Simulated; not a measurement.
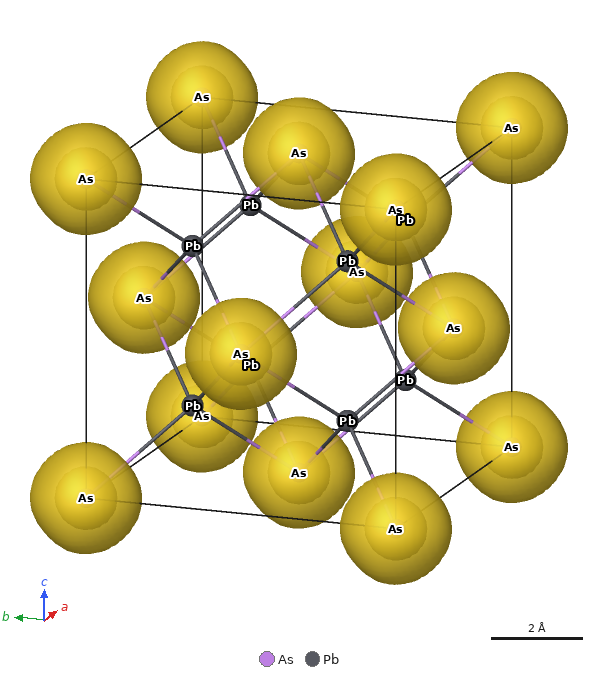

*AsPb$_{2}$. Isosurface of the electron localisation function at 0.6 (yellow), seen at an oblique angle. Core shells and regions of very low density are left out. Sticks mark near contacts.*

Space group Fm-3m; a structure generated by program, which may or may not match a known phase; computed without spin polarisation.

Method: DFT PBE, scalar-relativistic, plane waves, PAW.

In a PAW calculation such maps are meaningful between the atoms, not at the nuclei.

Where are the electrons localised?

At this value the surface marks out four regions wrapped around As (the valence shell of each), counted in one cell of 12 atoms. Any copies at cell faces, edges or corners count once.

Values along some short contacts:
As–Pb (3.15 Å): the ELF is about 0.30 at the midpoint.

The PBE cell relaxation behind this (3 atoms in its input) took 65 s of wall time on one thread of Arm Neoverse V1, with a peak memory of 0.46 GiB. The host was shared with other jobs. The program was a development build.
